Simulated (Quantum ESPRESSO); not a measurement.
# Band extrema and thermoelectric coefficients of AlN (2H polytype, cell built by hand), part 2 of 6

Aim: where do the bands of AlN (2H polytype, cell built by hand) have their extrema, how heavy are electrons and holes, and what Seebeck coefficient follows?

Quantum ESPRESSO 7.5; DFT PBEsol, scalar-relativistic, plane waves, GBRV ultrasoft pseudopotentials.

So far, gap on the ground-state mesh (eV): step 2 (a first look on a coarse mesh) 4.04.

## Step 3: Relaxation

Band edges move by tens of meV for each per cent of volume, so cell and ions are relaxed before anything is read from the bands.

The input, relax.in:

```
 &control
    calculation='vc-relax',
    prefix='x',
    outdir='./tmp',
    pseudo_dir='./pseudo',
    tprnfor=.true.,
    tstress=.true.,
    forc_conv_thr=2.0d-05,
    etot_conv_thr=1.0d-07,
    nstep=40,
 /
 &system
    ibrav=0,
    nat=4,
    ntyp=2,
    ecutwfc=45.0,
    ecutrho=270.0,
    occupations='fixed',
    nbnd=10,
 /
 &electrons
    conv_thr=1.0d-11,
    mixing_beta=0.7,
    electron_maxstep=100,
 /
 &ions
 /
 &cell
    press_conv_thr=0.1,
 /
ATOMIC_SPECIES
 Al     26.9815  Al.upf
 N      14.0070  N.upf
CELL_PARAMETERS angstrom
     3.112000000    0.000000000    0.000000000
    -1.556000000    2.695071000    0.000000000
     0.000000000    0.000000000    5.081875000
ATOMIC_POSITIONS crystal
 Al     0.333333000   0.666667000   0.000000000
 Al     0.666667000   0.333333000   0.500000000
 N      0.333333000   0.666667000   0.375000000
 N      0.666667000   0.333333000   0.875000000
K_POINTS automatic
 9 9 4 0 0 0
```

On the command line:

```
> OMP_NUM_THREADS=1 mpirun -n 4 pw.x -nk 4 -in relax.in > relax.out
```

Output:

```text
[banner, memory and clock lines left out]
Program PWSCF v.7.5

     Message from routine setup:
     using ibrav=0 with symmetry is DISCOURAGED, use correct ibrav instead

     G-vector sticks info

     bravais-lattice index     =            0
     lattice parameter (alat)  =       5.8808  a.u.
     unit-cell volume          =     287.6275 (a.u.)^3
     number of atoms/cell      =            4
     number of atomic types    =            2
     number of electrons       =        16.00
     number of Kohn-Sham states=           10
     kinetic-energy cutoff     =      45.0000  Ry
     charge density cutoff     =     270.0000  Ry
     scf convergence threshold =      1.0E-11
     mixing beta               =       0.7000
     number of iterations used =            8  plain     mixing
     energy convergence thresh.=      1.0E-07
     force convergence thresh. =      2.0E-05
     press convergence thresh. =      1.0E-01
     Exchange-correlation= SLA  PW   PSX  PSC
                           (   1   4  10   8   0   0   0)
     nstep                     =           40

     celldm(1)=   5.880828  celldm(2)=   0.000000  celldm(3)=   0.000000
     celldm(4)=   0.000000  celldm(5)=   0.000000  celldm(6)=   0.000000

     crystal axes: (cart. coord. in units of alat)
               a(1) = (   1.000000   0.000000   0.000000 )
               a(2) = (  -0.500000   0.866025   0.000000 )
               a(3) = (   0.000000   0.000000   1.632993 )

     reciprocal axes: (cart. coord. in units 2 pi/alat)
               b(1) = (  1.000000  0.577350 -0.000000 )
               b(2) = (  0.000000  1.154701  0.000000 )
               b(3) = (  0.000000 -0.000000  0.612372 )

     PseudoPot. # 1 for Al read from file:
     ./pseudo/Al.upf
     Pseudo is Ultrasoft + core correction, Zval =  3.0
     Using radial grid of  893 points,  3 beta functions with:
                l(1) =   0
                l(2) =   1
                l(3) =   2
     Q(r) pseudized with  8 coefficients,  rinner =    0.900   0.900   0.900
                                                       0.900   0.900

     PseudoPot. # 2 for N  read from file:
     ./pseudo/N.upf
     Pseudo is Ultrasoft + core correction, Zval =  5.0
     Using radial grid of  729 points,  4 beta functions with:
                l(1) =   0
                l(2) =   0
                l(3) =   1
                l(4) =   1
     Q(r) pseudized with  8 coefficients,  rinner =    0.900   0.900   0.900

     atomic species   valence    mass     pseudopotential
     Al                3.00    26.98150     Al( 1.00)
     N                 5.00    14.00700     N ( 1.00)

     12 Sym. Ops. (no inversion) found ( 6 have fractional translation)

   Cartesian axes

     site n.     atom                  positions (alat units)
         1        Al     tau(   1) = (  -0.0000005   0.5773505   0.0000000  )
         2        Al     tau(   2) = (   0.5000005   0.2886748   0.8164966  )
         3        N      tau(   3) = (  -0.0000005   0.5773505   0.6123725  )
         4        N      tau(   4) = (   0.5000005   0.2886748   1.4288691  )

     number of k points=    36
                       cart. coord. in units 2pi/alat
        k(    1) = (   0.0000000   0.0000000   0.0000000), wk =   0.0061728
        k(    2) = (   0.0000000   0.0000000   0.1530931), wk =   0.0123457
        k(    3) = (   0.0000000   0.0000000  -0.3061862), wk =   0.0061728
        k(    4) = (   0.0000000   0.1283001   0.0000000), wk =   0.0370370
        k(    5) = (   0.0000000   0.1283001   0.1530931), wk =   0.0740741
        k(    6) = (   0.0000000   0.1283001  -0.3061862), wk =   0.0370370
        k(    7) = (   0.0000000   0.2566001   0.0000000), wk =   0.0370370
        k(    8) = (   0.0000000   0.2566001   0.1530931), wk =   0.0740741
        k(    9) = (   0.0000000   0.2566001  -0.3061862), wk =   0.0370370
        k(   10) = (   0.0000000   0.3849002   0.0000000), wk =   0.0370370
        k(   11) = (   0.0000000   0.3849002   0.1530931), wk =   0.0740741
        k(   12) = (   0.0000000   0.3849002  -0.3061862), wk =   0.0370370
        k(   13) = (   0.0000000   0.5132003   0.0000000), wk =   0.0370370
        k(   14) = (   0.0000000   0.5132003   0.1530931), wk =   0.0740741
        k(   15) = (   0.0000000   0.5132003  -0.3061862), wk =   0.0370370
        k(   16) = (   0.1111111   0.1924501   0.0000000), wk =   0.0370370
[...]
Dense  grid:    21615 G-vectors     FFT dimensions: (  32,  32,  54)

     Smooth grid:    11753 G-vectors     FFT dimensions: (  25,  25,  48)

     Initial potential from superposition of free atoms

     starting charge      15.9953, renormalised to      16.0000
     Starting wfcs are   16 randomized atomic wfcs

     per-process dynamical memory:    22.4 Mb

     Self-consistent Calculation

     iteration #  1     ecut=    45.00 Ry     beta= 0.70
     Davidson diagonalization with overlap
     ethr =  1.00E-02,  avg # of iterations =  2.5

     total energy              =     -53.45724158 Ry
     estimated scf accuracy    <       1.13730792 Ry

     iteration #  2     ecut=    45.00 Ry     beta= 0.70
     Davidson diagonalization with overlap
     ethr =  7.11E-03,  avg # of iterations =  2.0

     total energy              =     -53.82540167 Ry
     estimated scf accuracy    <       0.76645626 Ry

     iteration #  3     ecut=    45.00 Ry     beta= 0.70
     Davidson diagonalization with overlap
     ethr =  4.79E-03,  avg # of iterations =  2.0

     total energy              =     -53.93564280 Ry
     estimated scf accuracy    <       0.00987683 Ry

     iteration #  4     ecut=    45.00 Ry     beta= 0.70
     Davidson diagonalization with overlap
     ethr =  6.17E-05,  avg # of iterations =  3.5

     total energy              =     -53.94071321 Ry
     estimated scf accuracy    <       0.01155511 Ry

     iteration #  5     ecut=    45.00 Ry     beta= 0.70
     Davidson diagonalization with overlap
     ethr =  6.17E-05,  avg # of iterations =  1.4

     total energy              =     -53.94141322 Ry
     estimated scf accuracy    <       0.00148999 Ry

     iteration #  6     ecut=    45.00 Ry     beta= 0.70
     Davidson diagonalization with overlap
     ethr =  9.31E-06,  avg # of iterations =  2.6

     total energy              =     -53.94138506 Ry
     estimated scf accuracy    <       0.00042967 Ry

     iteration #  7     ecut=    45.00 Ry     beta= 0.70
     Davidson diagonalization with overlap
     ethr =  2.69E-06,  avg # of iterations =  2.7

     total energy              =     -53.94151206 Ry
     estimated scf accuracy    <       0.00001068 Ry

[...]
1        Al     tau(   1) = (  -0.0000005   0.5778950  -0.0054404  )
         2        Al     tau(   2) = (   0.5004720   0.2889471   0.7960430  )
         3        N      tau(   3) = (  -0.0000005   0.5778950   0.6065530  )
         4        N      tau(   4) = (   0.5004720   0.2889471   1.4080364  )

     number of k points=    36
                       cart. coord. in units 2pi/alat
[...]
k(   29) = (   0.2220128   0.3845375   0.1559608), wk =   0.0740741
        k(   30) = (   0.2220128   0.3845375  -0.3119216), wk =   0.0370370
        k(   31) = (   0.2220128   0.5127167   0.0000000), wk =   0.0740741
        k(   32) = (   0.2220128   0.5127167   0.1559608), wk =   0.1481481
        k(   33) = (   0.2220128   0.5127167  -0.3119216), wk =   0.0740741
        k(   34) = (   0.3330193   0.5768063   0.0000000), wk =   0.0123457
        k(   35) = (   0.3330193   0.5768063   0.1559608), wk =   0.0246914
        k(   36) = (   0.3330193   0.5768063  -0.3119216), wk =   0.0123457

     Dense  grid:    21229 G-vectors     FFT dimensions: (  32,  32,  50)

     Smooth grid:    11585 G-vectors     FFT dimensions: (  25,  25,  48)

     Initial potential from superposition of free atoms

     starting charge      15.9953, renormalised to      16.0000
     Starting wfcs are   16 randomized atomic wfcs

     per-process dynamical memory:    25.1 Mb

     Self-consistent Calculation

[...]
total energy              =     -53.94289469 Ry
[...]
iteration # 13     ecut=    45.00 Ry     beta= 0.70
     Davidson diagonalization with overlap
     ethr =  2.89E-10,  avg # of iterations =  1.2

     total energy              =     -53.94289469 Ry
     estimated scf accuracy    <       0.00000001 Ry

     iteration # 14     ecut=    45.00 Ry     beta= 0.70
     Davidson diagonalization with overlap
     ethr =  9.11E-11,  avg # of iterations =  2.0

     total energy              =     -53.94289469 Ry
     estimated scf accuracy    <          9.1E-10 Ry

     iteration # 15     ecut=    45.00 Ry     beta= 0.70
     Davidson diagonalization with overlap
     ethr =  5.68E-12,  avg # of iterations =  2.6

     total energy              =     -53.94289469 Ry
     estimated scf accuracy    <          1.3E-11 Ry

     iteration # 16     ecut=    45.00 Ry     beta= 0.70
     Davidson diagonalization with overlap
     ethr =  1.00E-13,  avg # of iterations =  2.2

     total energy              =     -53.94289469 Ry
     estimated scf accuracy    <          1.1E-12 Ry

     iteration # 17     ecut=    45.00 Ry     beta= 0.70
     Davidson diagonalization with overlap
     ethr =  1.00E-13,  avg # of iterations =  1.0

     total energy              =     -53.94289469 Ry
     estimated scf accuracy    <          2.3E-13 Ry

     iteration # 18     ecut=    45.00 Ry     beta= 0.70
     Davidson diagonalization with overlap
     ethr =  1.00E-13,  avg # of iterations =  1.0

     total energy              =     -53.94289469 Ry
     estimated scf accuracy    <          1.2E-12 Ry

     iteration # 19     ecut=    45.00 Ry     beta= 0.70
     Davidson diagonalization with overlap
     ethr =  1.00E-13,  avg # of iterations =  1.0

     total energy              =     -53.94289469 Ry
     estimated scf accuracy    <          2.1E-13 Ry

     iteration # 20     ecut=    45.00 Ry     beta= 0.70
     Davidson diagonalization with overlap
     ethr =  1.00E-13,  avg # of iterations =  1.0

     End of self-consistent calculation

[...]
k =-0.0000-0.0000 0.1560 (  1466 PWs)   bands (ev):

[...]
k = 0.0000 0.0000-0.3119 (  1448 PWs)   bands (ev):

[...]
k =-0.0000 0.1282 0.0000 (  1433 PWs)   bands (ev):

[...]
k =-0.0000 0.1282 0.1560 (  1447 PWs)   bands (ev):

[...]
k =-0.0000 0.1282-0.3119 (  1452 PWs)   bands (ev):

[...]
k =-0.0000 0.2564 0.0000 (  1427 PWs)   bands (ev):

[...]
k =-0.0000 0.2564 0.1560 (  1445 PWs)   bands (ev):

[...]
k =-0.0000 0.2564-0.3119 (  1446 PWs)   bands (ev):

[...]
k =-0.0000 0.3845 0.0000 (  1445 PWs)   bands (ev):

[...]
k =-0.0000 0.3845 0.1560 (  1436 PWs)   bands (ev):

[...]
k =-0.0000 0.3845-0.3119 (  1448 PWs)   bands (ev):

[...]
k =-0.0000 0.5127 0.0000 (  1436 PWs)   bands (ev):

[...]
k =-0.0000 0.5127 0.1560 (  1448 PWs)   bands (ev):

[...]
k =-0.0000 0.5127-0.3119 (  1448 PWs)   bands (ev):

[...]
k = 0.1110 0.1923-0.3119 (  1450 PWs)   bands (ev):

[...]
k = 0.1110 0.3204-0.3119 (  1436 PWs)   bands (ev):

[...]
k = 0.1110 0.4486-0.3119 (  1436 PWs)   bands (ev):

[...]
k = 0.1110 0.5768 0.0000 (  1452 PWs)   bands (ev):

[...]
k = 0.1110 0.5768 0.1560 (  1438 PWs)   bands (ev):

[...]
k = 0.1110 0.5768-0.3119 (  1456 PWs)   bands (ev):

[...]
k = 0.2220 0.3845 0.0000 (  1442 PWs)   bands (ev):

[...]
k = 0.2220 0.3845 0.1560 (  1449 PWs)   bands (ev):

    -6.4257  -5.5785   2.1597   2.5106   4.1802   4.3354   5.1759   6.2441
    13.3105  13.8604

          k = 0.2220 0.3845-0.3119 (  1438 PWs)   bands (ev):

    -6.0169  -6.0169   2.1477   2.1477   4.3921   4.3921   5.8871   5.8871
    13.4245  13.4245

          k = 0.2220 0.5127 0.0000 (  1437 PWs)   bands (ev):

    -6.0222  -5.4364   1.9820   2.9906   3.6980   3.8280   5.0314   5.1912
    12.2544  14.6391

          k = 0.2220 0.5127 0.1560 (  1437 PWs)   bands (ev):

    -5.9240  -5.5052   1.8471   2.3719   3.3571   4.5295   5.0030   5.8939
    12.7382  14.3796

          k = 0.2220 0.5127-0.3119 (  1442 PWs)   bands (ev):

    -5.7000  -5.7000   1.8363   1.8363   3.7561   3.7561   6.0846   6.0846
    13.4698  13.4699

          k = 0.3330 0.5768 0.0000 (  1428 PWs)   bands (ev):

    -5.6357  -5.6356   2.0829   3.1505   3.1505   4.5011   4.5667   4.5667
    11.8859  15.2226

          k = 0.3330 0.5768 0.1560 (  1431 PWs)   bands (ev):

    -5.6126  -5.6126   2.3405   2.4916   2.4916   3.9942   5.4837   5.4837
    12.7362  15.0774

          k = 0.3330 0.5768-0.3119 (  1428 PWs)   bands (ev):

    -5.5892  -5.5892   2.0926   2.0926   3.0578   3.0578   6.1804   6.1804
    14.2789  14.2789

     highest occupied, lowest unoccupied level (ev):     7.0073   11.0830

!    total energy              =     -53.94289469 Ry
     estimated scf accuracy    <          7.6E-14 Ry

     The total energy is the sum of the following terms:
     one-electron contribution =      -2.18719221 Ry
     hartree contribution      =      11.26900366 Ry
     xc contribution           =     -19.57721958 Ry
     ewald contribution        =     -43.44748656 Ry

     convergence has been achieved in  20 iterations

     Forces acting on atoms (cartesian axes, Ry/au):

     atom    1 type  1   force =     0.00000000    0.00000000   -0.00000117
     atom    2 type  1   force =     0.00000000    0.00000000   -0.00000117
     atom    3 type  2   force =    -0.00000000   -0.00000000    0.00000117
     atom    4 type  2   force =    -0.00000000   -0.00000000    0.00000117

     Total force =     0.000002     Total SCF correction =     0.000000

     Computing stress (Cartesian axis) and pressure

          total   stress  (Ry/bohr**3)                   (kbar)     P=        0.12
   0.00000040  -0.00000000   0.00000000            0.06       -0.00        0.00
  -0.00000000   0.00000040   0.00000000           -0.00        0.06        0.00
   0.00000000   0.00000000   0.00000163            0.00        0.00        0.24

     XML data file, charge density, pseudopotentials, collected wavefunctions
```

Wall time 18 s (4 MPI ranks of Intel Xeon at 2.70GHz, shared host); peak memory 0.08 GiB; 69 s of CPU time.

The steps of the relaxation:

| step | energy less that of the first step (eV) | largest force (eV/Å) | volume (Å³) |
| --- | --- | --- | --- |
| 1 | 0.0000 | 0.2110 | 42.62 |
| 2 | -0.0123 | 0.1636 | 41.96 |
| 3 | -0.0167 | 0.0965 | 41.80 |
| 4 | -0.0189 | 0.0192 | 41.84 |
| 5 | -0.0190 | 0.0008 | 41.90 |
| 6 | -0.0190 | 0.0002 | 41.92 |
| 7 | -0.0190 | 0.0002 | 41.92 |
| 8 | -0.0188 | 0.0000 | 41.92 |

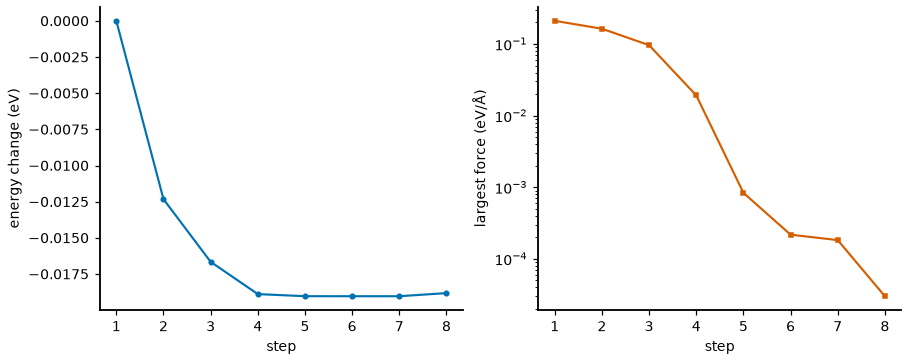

Energy and largest force along the relaxation.

| conventional cell, symmetrised | before | after | change |
| --- | --- | --- | --- |
| a (Å) | 3.112 | 3.115 | +0.1 % |
| b (Å) | 3.112 | 3.115 | +0.1 % |
| c (Å) | 5.082 | 4.988 | -1.8 % |
| volume (Å³/atom) | 10.66 | 10.48 | -1.7 % |

The atoms that moved most (Å, as changes of fractional coordinates times the final cell):

| atom | dx | dy | dz | length |
| --- | --- | --- | --- | --- |
| Al2 | 0.000 | 0.000 | -0.017 | 0.017 |
| N3 | 0.000 | 0.000 | 0.017 | 0.017 |
| N4 | 0.000 | 0.000 | 0.017 | 0.017 |
| Al1 | 0.000 | 0.000 | -0.017 | 0.017 |

The relaxed structure:

```xyz
4
Lattice="3.1149 0.0000 0.0000 -1.5575 2.6976 0.0000 0.0000 0.0000 4.9884" Properties=species:S:1:pos:R:3 pbc="T T T"
Al    0.0000    1.7984   -0.0169
Al    1.5575    0.8992    2.4773
N     0.0000    1.7984    1.8876
N     1.5575    0.8992    4.3818
```

Numbers from this step:

| Property | Result |
| --- | --- |
| free energy | -733.9305 eV |
| energy per atom | -183.4826 eV |
| volume per atom | 10.48 Å³ |
| pressure | 0.01200 GPa |
| gap on the ground-state mesh | 4.076 eV |

The relaxation ends with a largest force of 3.0e-5 eV/Å.

(Part 2 of 6 ends here.)

[Launcher and loader lines and one remark on files are left out of these logs.]

[Logs are printed without paths, hosts, clocks, repeated set-up lines and the standing remarks that a program may print on its own settings, such as how far it seeks lower states.]

[Hosts, paths, dates, database ids (printed as entryN), source tags and the programs' standing remarks are cut or masked in the printed files.]
